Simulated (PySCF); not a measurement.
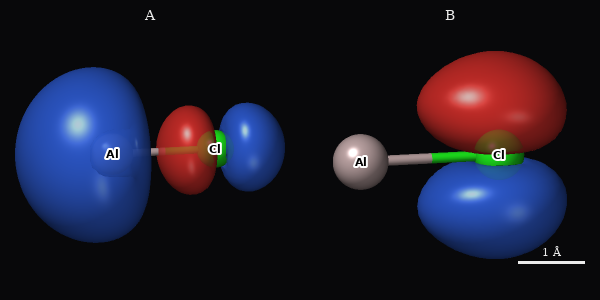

AlCl. Two frontier orbitals, each drawn at the value that holds 80 % of its norm (blue and red are the two phases), in no order; of a degenerate pair one member is drawn.

Theory: PBE0/jorge-DZP-DKH, spin-free X2C-1e, Gaussian nucleus, at a bond length of 2.186 Å (PySCF).

> Label each orbital by symmetry, say whether it is occupied, and order them by energy.

Orbital B: π, occupied, −9.07 eV; mainly on Cl (95 %).
Orbital A: σ, occupied, −7.09 eV; mainly on Al (80 %).
